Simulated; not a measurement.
# C12H16OTi (charge −1, doublet): what the fields show

```xyz
30

Ti   -0.1123   -0.0382   -0.0910
C    -1.9483   -0.0206    1.5232
C    -0.9635    0.9161    1.9238
C     0.2057    0.1791    2.2866
C    -0.0702   -1.2020    2.1158
C    -1.3859   -1.3276    1.6193
H    -2.9484    0.2231    1.1608
H    -1.0731    2.0013    1.9463
H     1.1592    0.6030    2.6027
H     0.6538   -2.0111    2.2220
H    -1.8762   -2.2587    1.3266
C    -0.0015   -0.4144   -2.5062
C    -0.5717    0.8693   -2.3496
C    -1.8227    0.7283   -1.6901
C    -2.0127   -0.6586   -1.4319
C    -0.8847   -1.3698   -1.9329
H     1.0021   -0.6253   -2.8756
H    -0.1098    1.8118   -2.6438
H    -2.4943    1.5393   -1.4003
H    -2.8741   -1.1064   -0.9334
H    -0.7103   -2.4446   -1.8613
C     1.0438    1.8551   -0.1808
H     1.7894    1.8112   -0.9998
H     1.6122    2.0262    0.7540
H     0.4246    2.7607   -0.3493
O     1.5847   -1.0151   -0.2108
C     2.7985   -0.7605    0.3550
H     3.1619    0.2869    0.2165
H     3.6009   -1.4212   -0.0617
H     2.8229   -0.9372    1.4661
```

Geometry: r2SCAN-D4/def2-SVP; the highest occupied orbital lies above zero, a sign that basis and functional describe the outermost electron poorly.

The calculation used UKS PBE0-D4/def2-TZVP.

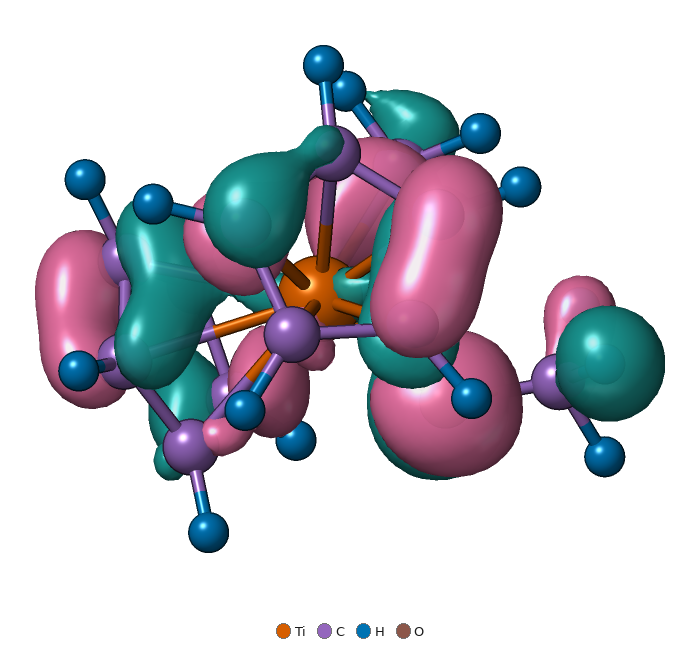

Figure 1. The HOMO (β) at ±0.1 Å⁻³ᐟ² (teal and pink are the two phases), seen from one side.

**What is the character of this orbital?**

It lies mainly on O26 (about 30 %), C22 (about 5 %), Ti1 (about 5 %), C4 (about 5 %) and C5 (about 5 %). Its energy is −1.81 eV.

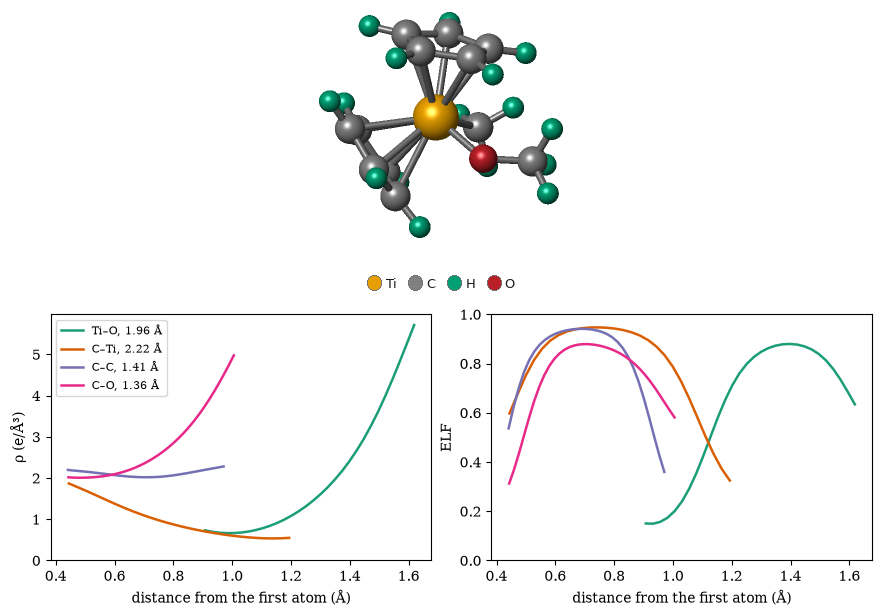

Figure 2. Total electron density and ELF along straight lines between neighbouring atoms. The curves leave out the atomic cores. The structure is drawn too.

**What can be read from the curves?**

Ti–O (1.96 Å): ρ at the midpoint is about 0.66 e/Å³; the ELF peaks at about 0.90 in the valence shell of O, 0.6 Å from its nucleus, and is about 0.15 at the midpoint.
C–Ti (2.22 Å): ρ at the midpoint is about 0.54 e/Å³; the ELF peaks at about 0.95 in the valence shell of C, 0.7 Å from its nucleus, and is about 0.50 at the midpoint.
C–C (1.41 Å): ρ at the midpoint is about 2 e/Å³; the ELF peaks at about 0.95 between the atoms (localised, covalent bonding).
C–O (1.36 Å): the density is about 2.3 e/Å³ at the midpoint, with its minimum of 2 e/Å³ about 0.5 Å from C; the ELF peaks at about 0.90 between the atoms; a polar covalent bond.

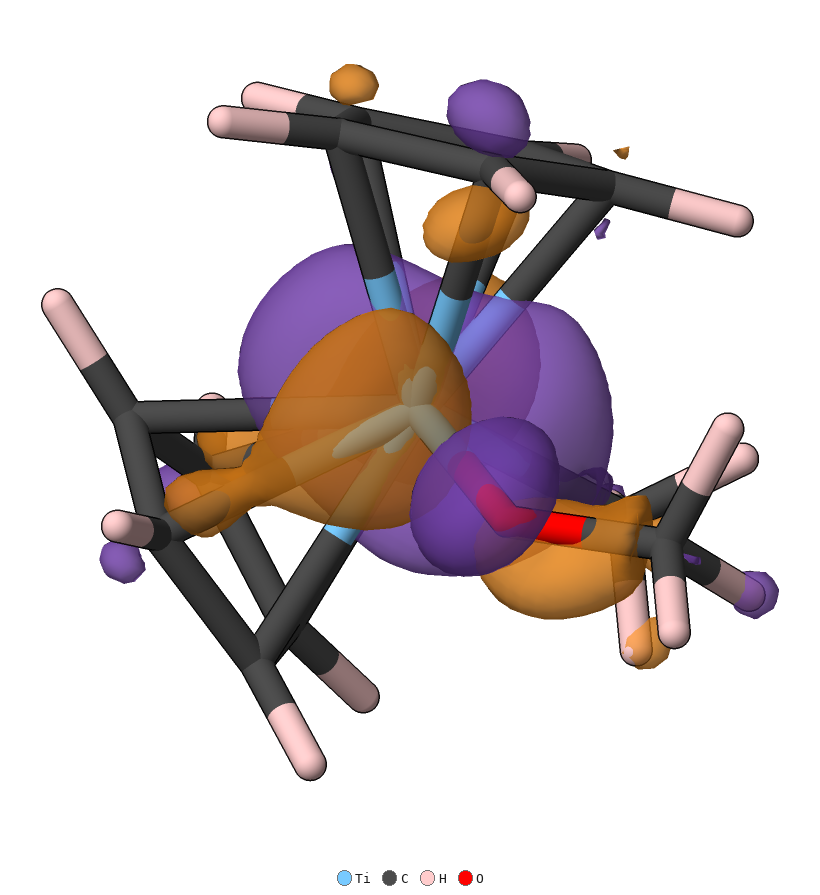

Figure 3. The HOMO (α) at ±0.1 Å⁻³ᐟ² (orange and purple are the two phases), seen at a tilt.

**What is the character of this orbital?**

It lies mainly on Ti1 (about 70 %) and O26 (about 10 %). Its energy is 0.21 eV.

Cost: the PBE0-D4/def2-TZVP single point behind this (30 atoms in its input) needed 13 s of wall time on one NVIDIA H100 GPU, with 2 threads of AMD EPYC 7R13. Launch command: `dft run in.yaml --threads 2 --pin off --events-out ev --progress --plain --max-ram 32768MiB --backend cuda --devices 0, --max-vram 18GiB`. The host and GPU were shared with other jobs. The program was a development build.
